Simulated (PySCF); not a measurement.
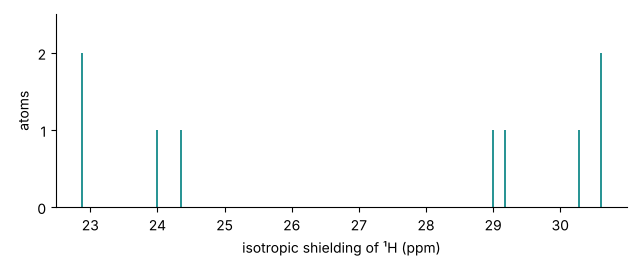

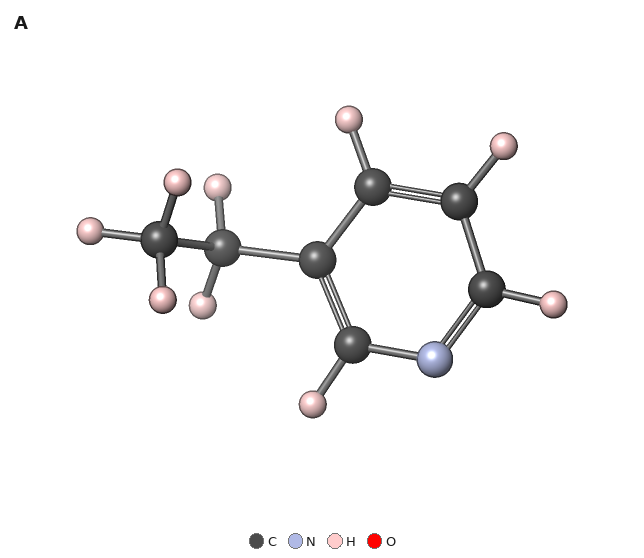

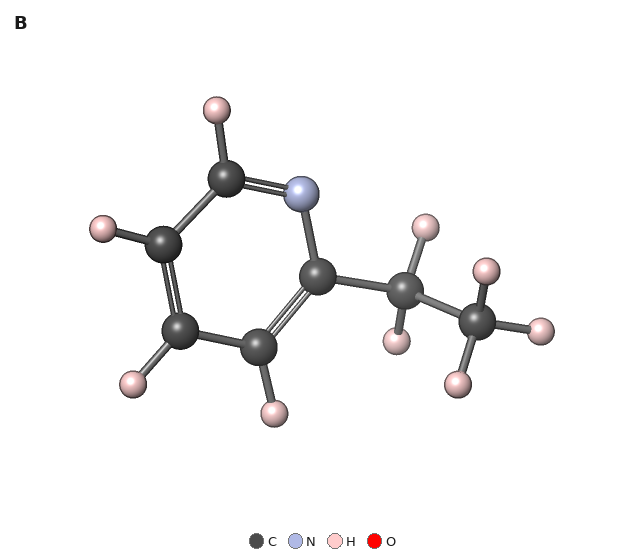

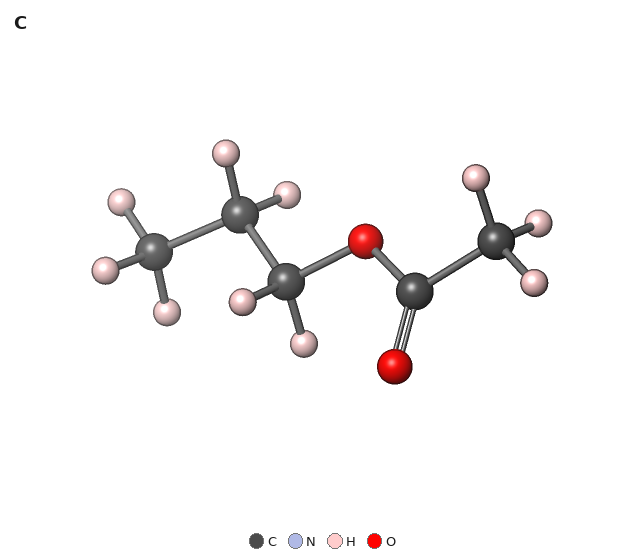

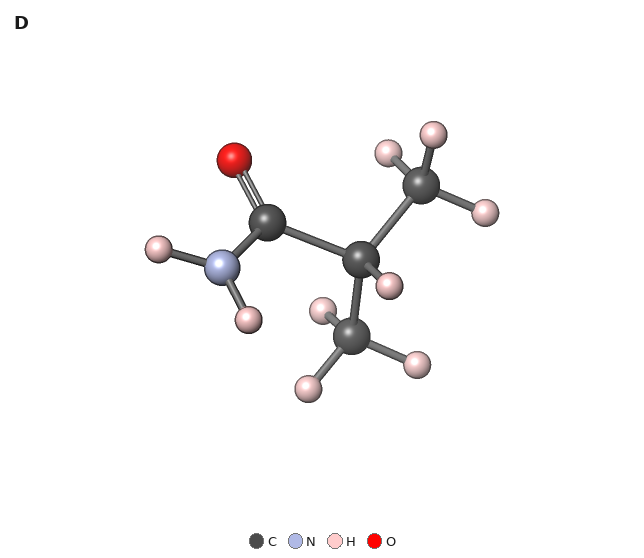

The sticks are computed shieldings of one of the molecules, for one fixed geometry (GFN2-xTB) with near-equal lines merged to their mean. Low shielding means a high chemical shift. Method: GIAO PBE0/pcSseg-1 NMR shielding, non-relativistic, gas phase (PySCF 2.14.0).

Which molecule gives this pattern?

A, `CCc1cccnc1`. Its 9 H atoms give lines at 22.87 (2 atoms), 24.00, 24.35, 29.00, 29.17, 30.28, 30.61 (2 atoms) ppm.

Cost: 4 timed runs behind this (PBE0/pcSseg-1 NMR shielding; inputs of 15 to 17 atoms) needed 15 to 36 s of wall time each, on one thread of Intel Xeon at 2.3 GHz (where recorded). Some hosts were shared with other jobs, which can slow a run.
